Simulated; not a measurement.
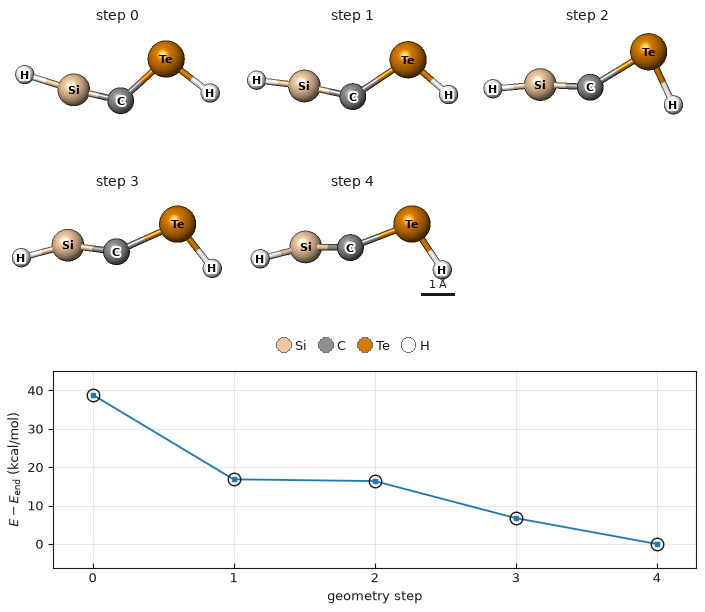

Frames of a relaxation of CH2SiTe, marked on the history of the run. A ball-and-stick model, seen face on.

Method: RKS B3LYP-D4/def2-SVP.

The input:
```yaml
crystal:
  periodic: [false, false, false]
  atoms:
    - {symbol: Si, position_ang: [-1.166584, -0.214186, -0.801373]}
    - {symbol: C, position_ang: [0.311595, -0.049479, -0.505569]}
    - {symbol: Te, position_ang: [1.085223, 0.135566, 1.267941]}
    - {symbol: H, position_ang: [-2.713176, -0.594213, -0.965450]}
    - {symbol: H, position_ang: [2.740560, 0.427685, 0.842179]}
basis:
  gaussian: {orbitals: def2-SVP}
hamiltonian: {xc: {name: B3LYP}, dispersion: d4}
relax: {f_tol: 0.2, max_steps: 5, max_displacement: 0.5}
```

Run as
```bash
dft run in.yaml --threads 2 --pin off --events-out ev --progress --plain --max-ram 3481MiB
```

**Describe the path.**

The relaxation stopped without meeting its thresholds, so the last structure isn't shown to be converged. It used up its limit of 5 steps. Over 4 geometry steps the energy falls by 38.9 kcal/mol. The largest force component goes from 9.2 to 0.79 eV/Å. The largest move after the best rigid fit is that of C2, 0.72 Å. By element the largest moves are C 0.72 Å, H 0.58 Å, Si 0.51 Å, Te 0.34 Å. Among the contacts that change: Si1–Te3 3.078 → 3.527 Å, Si1–C2 1.516 → 1.723 Å, C2–Te3 1.944 → 2.053 Å, Si1–H4 1.601 → 1.542 Å. Bond angles that change, for instance: C2–Si1–H4 170.9° → 123.7°, Si1–C2–Te3 125.2° → 137.9°, C2–Te3–H5 99.9° → 102.6°. Among other motions, groups turn about C2–Te3 by about 60°. From step 0 to 1: Te3 moves most (0.22 Å), energy −22.1 kcal/mol. From step 1 to 2: H5 moves most (0.47 Å), energy −0.45 kcal/mol. From step 2 to 3: H5 moves most (0.29 Å), energy −9.65 kcal/mol. From step 3 to 4: Si1 moves most (0.21 Å), energy −6.74 kcal/mol.

```json
{"step": "0", "E − E(0), kcal/mol": "0.00", "largest force component, eV/Å": "9.1907"}
{"step": "1", "E − E(0), kcal/mol": "-22.07", "largest force component, eV/Å": "2.8792"}
{"step": "2", "E − E(0), kcal/mol": "-22.52", "largest force component, eV/Å": "2.9731"}
{"step": "3", "E − E(0), kcal/mol": "-32.17", "largest force component, eV/Å": "0.9644"}
{"step": "4", "E − E(0), kcal/mol": "-38.91", "largest force component, eV/Å": "0.7871"}
```

Cost: the run behind this (5 atoms in its input) lasted 6.5 s of wall time on 2 threads of Arm Neoverse V2. The host was shared, and the program was a development build.
